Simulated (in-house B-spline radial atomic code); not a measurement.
## Many-body perturbation calculation for Lv²⁺

System: Lv²⁺, core [Rn] 5f14 6d10 7s2 7p-2.
Method: relativistic RPA (time-dependent Dirac-Hartree-Fock) and second-order many-body perturbation theory, no-pair Dirac-Coulomb, closed shell, B-spline basis (in-house B-spline radial atomic code).

**The input**
```
basis_form = 2
Z = 116
core_configuration = [Rn] 5f14 6d10 7s2 7p-2
rms_radius = 6.122588435307758
mass_number = 293
speed_of_light = 13703.5999084
box_radius = 18.686
lmax = 7
intervals = 63
virtual_cutoff = 336400.0
```

Hardware: 1 CPU thread, shared host.

Launched within a batch (the task file carries these settings):
```bash
python <driver script> task.json out
```

The program writes its results to a structured record and prints no log; tables and figures of this report are taken from that record.

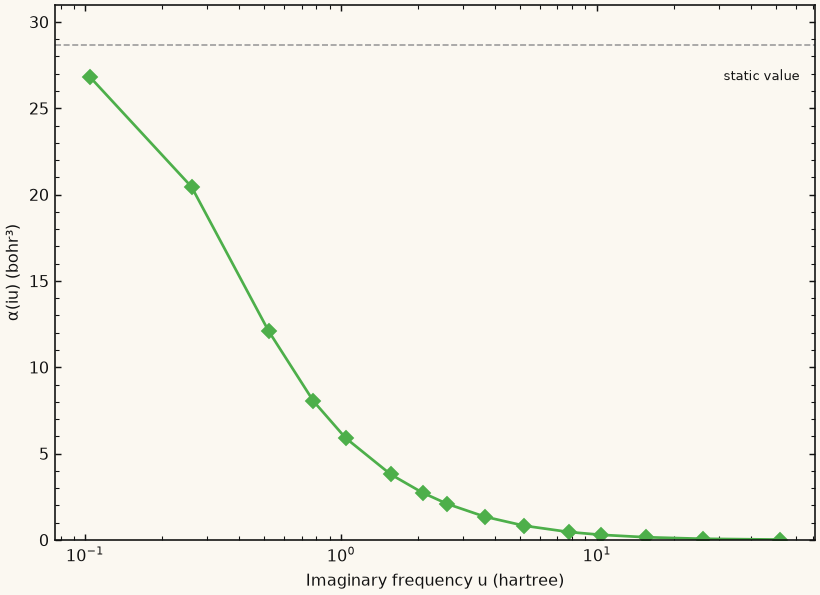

Fig. 1: Dipole polarisability at imaginary frequency of Lv²⁺, [Rn] 5f¹⁴ 6d¹⁰ 7s² (7p₁/₂)². Relativistic RPA on Dirac–Hartree–Fock, no-pair Dirac–Coulomb, finite nucleus, computed with a B-spline radial code. Speed of light scaled by 100. The static dipole polarisability is 28.7 bohr³; α(iu) falls to half of it near u = 0.43 hartree. The Casimir–Polder integral gives C₆ = 288 hartree bohr⁶ for two such species.

**Summary**

- outcome: converged
- wall time: 38 s

**Remarks**

To bear in mind: closed in jj coupling only; configuration taken from the isoelectronic series; RPA unstable for a multipole.
